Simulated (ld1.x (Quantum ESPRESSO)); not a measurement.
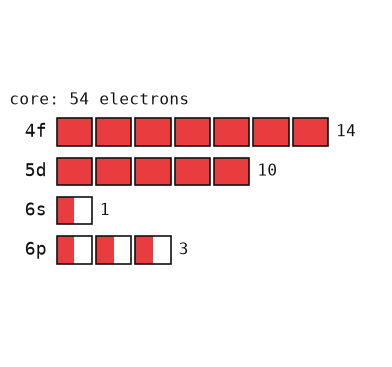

The valence shells of the reference configuration: a box for each of the 2l + 1 orbitals, shaded by the share of the shell that is filled, with the electron count at the right.

# Pseudopotential generation for Pb (part 1 of 2)

Lead (Pb, Z = 82), core [Xe], reference valence 4f14 5d10 6s1 6p3, valence charge 28. Computed at this level: TM potential, PBEsol, scalar-relativistic, made with ld1.x (Quantum ESPRESSO) 7.5.

### The input
```
 &input
   title='Pb', zed=82., rel=1, dft='PBESOL', iswitch=3,
   config='[Xe] 4f14 5d10 6s1 6p3',
   nld=4, rlderiv=2.65, eminld=-12.0, emaxld=5.0, deld=0.04
 /
 &inputp
   pseudotype=2, tm=.true., lloc=0,
   nlcc=.false.,
   file_pseudopw='Pb.UPF', file_wfcaegen='ae.wfc', file_wfcncgen='nc.wfc', file_beta='beta', file_chi='chi'
 /
4
6P  2  1   3.00   0.00  2.45  2.45  0.0
5D  3  2  10.00   0.00  1.70  1.70  0.0
4F  4  3  14.00   0.00  0.55  0.55  0.0
6S  1  0   1.00   0.00  1.45  1.45  0.0
 &test
   configts(1)='4f14 5d10 6s1 6p3'
 /
```

### Input of the test run
```
 &input
   title='Pb', zed=82., rel=1, dft='PBESOL', iswitch=2,
   config='[Xe] 4f14 5d10 6s1 6p3'
 /
 &test
   file_pseudo='Pb.UPF', nconf=8,
   configts(1)='4f14 5d10 6s1 6p3',
   configts(2)='4f14 5d10 6s2 6p2',
   configts(3)='4f14 5d10 6s2 6p1',
   configts(4)='4f14 5d10 6s2 6p0',
   configts(5)='4f13 5d10 6s2 6p2',
   configts(6)='4f14 5d9 6s2 6p2',
   configts(7)='4f14 5d10 6s0 6p0',
   configts(8)='4f14 5d10 6s2 6p2.3'
 /
```

Run as:
```bash
ld1.x < Pb.in > Pb.out
```

### The program's output
```
     Program LD1 v.7.5
     --------------------------- All-electron run ----------------------------

     Pb
     scalar relativistic calculation

     atomic number is 82.00
     dft =PBESOL   lsd =0 sic =0 latt =0  beta=0.20 tr2=1.0E-14
     Exchange-correlation= PBESOL
                           (   1   4  10   8   0   0   0)
     mesh =1281 r(mesh) =  98.81810 a.u. xmin = -7.00 dx = 0.01250
     1 Ry =  13.60569312 eV, c = 137.03599908

     n l     nl                  e(Ry)          e(Ha)          e(eV)
     1 0     1S 1( 2.00)     -6475.9758     -3237.9879    -88110.1400
     2 0     2S 1( 2.00)     -1158.4240      -579.2120    -15761.1620
     2 1     2P 1( 6.00)      -993.6118      -496.8059    -13518.7777
     3 0     3S 1( 2.00)      -278.1703      -139.0852     -3784.7004
     3 1     3P 1( 6.00)      -230.9274      -115.4637     -3141.9267
     4 0     4S 1( 2.00)       -63.0560       -31.5280      -857.9203
     4 1     4P 1( 6.00)       -47.5761       -23.7880      -647.3057
     3 2     3D 1(10.00)      -182.7709       -91.3854     -2486.7242
     5 0     5S 1( 2.00)       -10.7322        -5.3661      -146.0186
     5 1     5P 1( 6.00)        -6.4409        -3.2205       -87.6335
     4 2     4D 1(10.00)       -29.6746       -14.8373      -403.7430
     4 3     4F 1(14.00)        -9.9054        -4.9527      -134.7704
     5 2     5D 1(10.00)        -1.6802        -0.8401       -22.8607
     6 0     6S 1( 1.00)        -0.9706        -0.4853       -13.2062
     6 1     6P 1( 3.00)        -0.3121        -0.1560        -4.2461

     final scf error:  4.8E-15 reached in  32 iterations

     Etot =  -41751.997463 Ry,  -20875.998731 Ha, -568064.864748 eV

     Ekin =   47204.218918 Ry,   23602.109459 Ha,  642246.116707 eV
     Encl = -104262.572294 Ry,  -52131.286147 Ha,-1418564.562847 eV
     Eh   =   16067.822440 Ry,    8033.911220 Ha,  218613.861279 eV
     Exc  =    -761.466527 Ry,    -380.733263 Ha,  -10360.279886 eV

     normalization and overlap integrals

     s(1S/1S) =  1.000000  <r> =   0.0160  <r2> =    0.0004  r(max) =   0.0099
     s(2S/2S) =  1.000000  <r> =   0.0676  <r2> =    0.0054  r(max) =   0.0575
     s(2P/2P) =  1.000000  <r> =   0.0614  <r2> =    0.0046  r(max) =   0.0476
     s(3S/3S) =  1.000000  <r> =   0.1746  <r2> =    0.0349  r(max) =   0.1622
     s(3P/3P) =  1.000000  <r> =   0.1765  <r2> =    0.0361  r(max) =   0.1622
     s(4S/4S) =  1.000000  <r> =   0.3843  <r2> =    0.1666  r(max) =   0.3609
     s(4P/4P) =  1.000000  <r> =   0.4101  <r2> =    0.1911  r(max) =   0.3842
     s(3D/3D) =  1.000000  <r> =   0.1600  <r2> =    0.0299  r(max) =   0.1311
     s(5S/5S) =  1.000000  <r> =   0.8531  <r2> =    0.8154  r(max) =   0.7932
     s(5P/5P) =  1.000000  <r> =   0.9764  <r2> =    1.0754  r(max) =   0.8766
     s(4D/4D) =  1.000000  <r> =   0.4311  <r2> =    0.2145  r(max) =   0.3890
     s(4F/4F) =  1.000000  <r> =   0.4539  <r2> =    0.2467  r(max) =   0.3476
     s(5D/5D) =  1.000000  <r> =   1.2983  <r2> =    1.9621  r(max) =   1.0707
     s(6S/6S) =  1.000000  <r> =   2.2742  <r2> =    5.8665  r(max) =   1.9509
     s(6P/6P) =  1.000000  <r> =   3.2141  <r2> =   11.9765  r(max) =   2.6007

     ------------------------ End of All-electron run ------------------------

     --------------------- Generating NC pseudopotential ---------------------

      Generating local pot.: lloc=0, matching radius rcloc =   1.4500

      Wfc   6P  rcut= 2.443  Using Troullier-Martins method

      Wfc   5D  rcut= 1.679  Using Troullier-Martins method

      Wfc   4F  rcut= 0.545  Using Troullier-Martins method

     ------------------- End of pseudopotential generation -------------------

     --------------------------- All-electron run ----------------------------

     Pb
     scalar relativistic calculation

     atomic number is 82.00
     dft =PBESOL   lsd =0 sic =0 latt =0  beta=0.20 tr2=1.0E-14
     Exchange-correlation= PBESOL
                           (   1   4  10   8   0   0   0)
     mesh =1281 r(mesh) =  98.81810 a.u. xmin = -7.00 dx = 0.01250
     1 Ry =  13.60569312 eV, c = 137.03599908

     n l     nl                  e(Ry)          e(Ha)          e(eV)
     1 0     1S 1( 2.00)     -6475.9758     -3237.9879    -88110.1400
     2 0     2S 1( 2.00)     -1158.4240      -579.2120    -15761.1620
     2 1     2P 1( 6.00)      -993.6118      -496.8059    -13518.7777
     3 0     3S 1( 2.00)      -278.1703      -139.0852     -3784.7004
     3 1     3P 1( 6.00)      -230.9274      -115.4637     -3141.9267
     4 0     4S 1( 2.00)       -63.0560       -31.5280      -857.9203
     4 1     4P 1( 6.00)       -47.5761       -23.7880      -647.3057
     3 2     3D 1(10.00)      -182.7709       -91.3854     -2486.7242
     5 0     5S 1( 2.00)       -10.7322        -5.3661      -146.0186
     5 1     5P 1( 6.00)        -6.4409        -3.2205       -87.6335
     4 2     4D 1(10.00)       -29.6746       -14.8373      -403.7430
     4 3     4F 1(14.00)        -9.9054        -4.9527      -134.7704
     5 2     5D 1(10.00)        -1.6802        -0.8401       -22.8607
     6 0     6S 1( 1.00)        -0.9706        -0.4853       -13.2062
     6 1     6P 1( 3.00)        -0.3121        -0.1560        -4.2461

     final scf error:  4.8E-15 reached in  32 iterations

     Etot =  -41751.997463 Ry,  -20875.998731 Ha, -568064.864748 eV

     Ekin =   47204.218918 Ry,   23602.109459 Ha,  642246.116707 eV
     Encl = -104262.572294 Ry,  -52131.286147 Ha,-1418564.562847 eV
     Eh   =   16067.822440 Ry,    8033.911220 Ha,  218613.861279 eV
     Exc  =    -761.466527 Ry,    -380.733263 Ha,  -10360.279886 eV

     normalization and overlap integrals

     s(1S/1S) =  1.000000  <r> =   0.0160  <r2> =    0.0004  r(max) =   0.0099
     s(2S/2S) =  1.000000  <r> =   0.0676  <r2> =    0.0054  r(max) =   0.0575
     s(2P/2P) =  1.000000  <r> =   0.0614  <r2> =    0.0046  r(max) =   0.0476
     s(3S/3S) =  1.000000  <r> =   0.1746  <r2> =    0.0349  r(max) =   0.1622
     s(3P/3P) =  1.000000  <r> =   0.1765  <r2> =    0.0361  r(max) =   0.1622
     s(4S/4S) =  1.000000  <r> =   0.3843  <r2> =    0.1666  r(max) =   0.3609
     s(4P/4P) =  1.000000  <r> =   0.4101  <r2> =    0.1911  r(max) =   0.3842
     s(3D/3D) =  1.000000  <r> =   0.1600  <r2> =    0.0299  r(max) =   0.1311
     s(5S/5S) =  1.000000  <r> =   0.8531  <r2> =    0.8154  r(max) =   0.7932
     s(5P/5P) =  1.000000  <r> =   0.9764  <r2> =    1.0754  r(max) =   0.8766
     s(4D/4D) =  1.000000  <r> =   0.4311  <r2> =    0.2145  r(max) =   0.3890
     s(4F/4F) =  1.000000  <r> =   0.4539  <r2> =    0.2467  r(max) =   0.3476
     s(5D/5D) =  1.000000  <r> =   1.2983  <r2> =    1.9621  r(max) =   1.0707
     s(6S/6S) =  1.000000  <r> =   2.2742  <r2> =    5.8665  r(max) =   1.9509
     s(6P/6P) =  1.000000  <r> =   3.2141  <r2> =   11.9765  r(max) =   2.6007

     ------------------------ End of All-electron run ------------------------

     Computing logarithmic derivative in   2.64998

       Warning: n=4, l=3 expected 0 nodes, found 1
       Setting wfc to zero for this iteration
       (This warning will only be printed once per wavefunction)

     Message from routine run_pseudo:
     Warning: convergence not achieved
     Computing logarithmic derivative in   2.64998
     Computing the partial wave expansion
       no projector for channel:   0
     R is outside the sphere for l=    1 j= 0.00
     R is outside the sphere for l=    2 j= 0.00
     R is outside the sphere for l=    3 j= 0.00

     ---------------------- Testing the pseudopotential ----------------------

     Pb
     scalar relativistic calculation

     atomic number is 82.00   valence charge is 28.00
     dft =PBESOL   lsd =0 sic =0 latt =0  beta=0.20 tr2=1.0E-14
     mesh =1281 r(mesh) =  98.81810 xmin = -7.00 dx = 0.01250

     n l     nl             e AE (Ry)        e PS (Ry)    De AE-PS (Ry)
     4 3     4F   1(14.00)       -9.90544       -9.90479       -0.00065
     3 2     5D   1(10.00)       -1.68023       -1.68024        0.00001
     1 0     6S   1( 1.00)       -0.97064       -0.97062       -0.00002
     2 1     6P   1( 3.00)       -0.31208       -0.31208        0.00000

     eps = 3.2E-10  iter =201

     Etot =  -41751.997463 Ry,  -20875.998731 Ha, -568064.864748 eV
     Etotps =  -918.790838 Ry,    -459.395419 Ha,  -12500.786188 eV

     Ekin =    1575.386461 Ry,     787.693231 Ha,   21434.224745 eV
     Encl =   -1571.582841 Ry,    -785.791421 Ha,  -21382.473852 eV
     Ehrt =     782.260806 Ry,     391.130403 Ha,   10643.200462 eV
     Ecxc =     -66.660077 Ry,     -33.330039 Ha,    -906.956557 eV
     Epseu=   -1638.195187 Ry,    -819.097593 Ha,  -22288.780986 eV

     ---------------------- End of pseudopotential test ----------------------
```

### Output of the test run (extracts)
```
     ---------------------- Testing the pseudopotential ----------------------

     Pb
     scalar relativistic calculation

     atomic number is 82.00   valence charge is 28.00
     dft =PBESOL   lsd =0 sic =0 latt =0  beta=0.20 tr2=1.0E-14
     mesh =1281 r(mesh) =  98.81810 xmin = -7.00 dx = 0.01250

     n l     nl             e AE (Ry)        e PS (Ry)    De AE-PS (Ry)
     4 3     4F   1(14.00)       -9.90544       -9.90479       -0.00065
     3 2     5D   1(10.00)       -1.68023       -1.68024        0.00001
     1 0     6S   1( 1.00)       -0.97064       -0.97062       -0.00002
     2 1     6P   1( 3.00)       -0.31208       -0.31208        0.00000

     eps = 2.3E-10  iter =201

     Etot =  -41751.997463 Ry,  -20875.998731 Ha, -568064.864747 eV
     Etotps =  -918.790839 Ry,    -459.395419 Ha,  -12500.786194 eV

     Ekin =    1575.386461 Ry,     787.693231 Ha,   21434.224743 eV
     Encl =   -1571.582841 Ry,    -785.791421 Ha,  -21382.473855 eV
     Ehrt =     782.260806 Ry,     391.130403 Ha,   10643.200465 eV
     Ecxc =     -66.660077 Ry,     -33.330039 Ha,    -906.956558 eV
     Epseu=   -1638.195187 Ry,    -819.097593 Ha,  -22288.780989 eV

     ---------------------- End of pseudopotential test ----------------------

     ---------------------- Testing the pseudopotential ----------------------

     Pb
     scalar relativistic calculation

     atomic number is 82.00   valence charge is 28.00
     dft =PBESOL   lsd =0 sic =0 latt =0  beta=0.20 tr2=1.0E-14
     mesh =1281 r(mesh) =  98.81810 xmin = -7.00 dx = 0.01250

     n l     nl             e AE (Ry)        e PS (Ry)    De AE-PS (Ry)
     4 3     4F   1(14.00)       -9.77073       -9.73899       -0.03174  !
     3 2     5D   1(10.00)       -1.55531       -1.55348       -0.00183
     1 0     6S   1( 2.00)       -0.88899       -0.88934        0.00036
     2 1     6P   1( 2.00)       -0.25843       -0.25904        0.00061

     eps = 1.5E-10  iter =201

     Etot =  -41752.642117 Ry,  -20876.321058 Ha, -568073.635714 eV
     Etotps =  -919.435371 Ry,    -459.717686 Ha,  -12509.555508 eV
     dEtot_ae =      -0.644654 Ry
     dEtot_ps =      -0.644533 Ry,   Delta E=      -0.000121 Ry

     Ekin =    1574.580586 Ry,     787.290293 Ha,   21423.260244 eV
     Encl =   -1576.457513 Ry,    -788.228757 Ha,  -21448.797145 eV
     Ehrt =     786.169400 Ry,     393.084700 Ha,   10696.379602 eV
     Ecxc =     -66.867958 Ry,     -33.433979 Ha,    -909.784911 eV
     Epseu=   -1636.859886 Ry,    -818.429943 Ha,  -22270.613298 eV

     ---------------------- End of pseudopotential test ----------------------

     ---------------------- Testing the pseudopotential ----------------------

     Pb
     scalar relativistic calculation

     atomic number is 82.00   valence charge is 28.00
     dft =PBESOL   lsd =0 sic =0 latt =0  beta=0.20 tr2=1.0E-14
     mesh =1281 r(mesh) =  98.81810 xmin = -7.00 dx = 0.01250

     n l     nl             e AE (Ry)        e PS (Ry)    De AE-PS (Ry)
     4 3     4F   1(14.00)      -10.33914      -10.28808       -0.05106  !
     3 2     5D   1(10.00)       -2.12137       -2.11642       -0.00495
     1 0     6S   1( 2.00)       -1.41923       -1.41926        0.00003
     2 1     6P   1( 1.00)       -0.72590       -0.72728        0.00138

     eps = 2.7E-12  iter =201

     Etot =  -41752.157179 Ry,  -20876.078589 Ha, -568067.037800 eV
     Etotps =  -918.949238 Ry,    -459.474619 Ha,  -12502.941331 eV
     dEtot_ae =      -0.159716 Ry
     dEtot_ps =      -0.158400 Ry,   Delta E=      -0.001317 Ry

     Ekin =    1574.364180 Ry,     787.182090 Ha,   21420.315901 eV
     Encl =   -1560.682807 Ry,    -780.341403 Ha,  -21234.171334 eV
     Ehrt =     770.977311 Ry,     385.488655 Ha,   10489.680698 eV
     Ecxc =     -66.493168 Ry,     -33.246584 Ha,    -904.685642 eV
     Epseu=   -1637.114754 Ry,    -818.557377 Ha,  -22274.080953 eV

     ---------------------- End of pseudopotential test ----------------------

     ---------------------- Testing the pseudopotential ----------------------

     Pb
     scalar relativistic calculation

     atomic number is 82.00   valence charge is 28.00
     dft =PBESOL   lsd =0 sic =0 latt =0  beta=0.20 tr2=1.0E-14
     mesh =1281 r(mesh) =  98.81810 xmin = -7.00 dx = 0.01250

     n l     nl             e AE (Ry)        e PS (Ry)    De AE-PS (Ry)
     4 3     4F   1(14.00)      -11.00871      -10.92348       -0.08523  !
     3 2     5D   1(10.00)       -2.78377       -2.77310       -0.01067  !
     1 0     6S   1( 2.00)       -2.02284       -2.02188       -0.00096
     2 1     6P   1( 0.00)       -1.26054       -1.26300        0.00246

     eps = 8.3E-12  iter =201

     Etot =  -41751.168859 Ry,  -20875.584429 Ha, -568053.591022 eV
     Etotps =  -917.958550 Ry,    -458.979275 Ha,  -12489.462335 eV
     dEtot_ae =       0.828604 Ry
     dEtot_ps =       0.832288 Ry,   Delta E=      -0.003685 Ry

     Ekin =    1574.052397 Ry,     787.026198 Ha,   21416.073871 eV
     Encl =   -1542.178200 Ry,    -771.089100 Ha,  -20982.403324 eV
     Ehrt =     753.910178 Ry,     376.955089 Ha,   10257.470526 eV
     Ecxc =     -66.066746 Ry,     -33.033373 Ha,    -898.883873 eV
     Epseu=   -1637.676180 Ry,    -818.838090 Ha,  -22281.719536 eV

     ---------------------- End of pseudopotential test ----------------------
```

(Continued in part 2.) Outcome of the run: generated; 4f isn't converged at 400 Ry in the Bessel test; ld1.x warns of wrong node counts.

The calculation behind this took 8 s of wall time on one thread (processor not recorded).
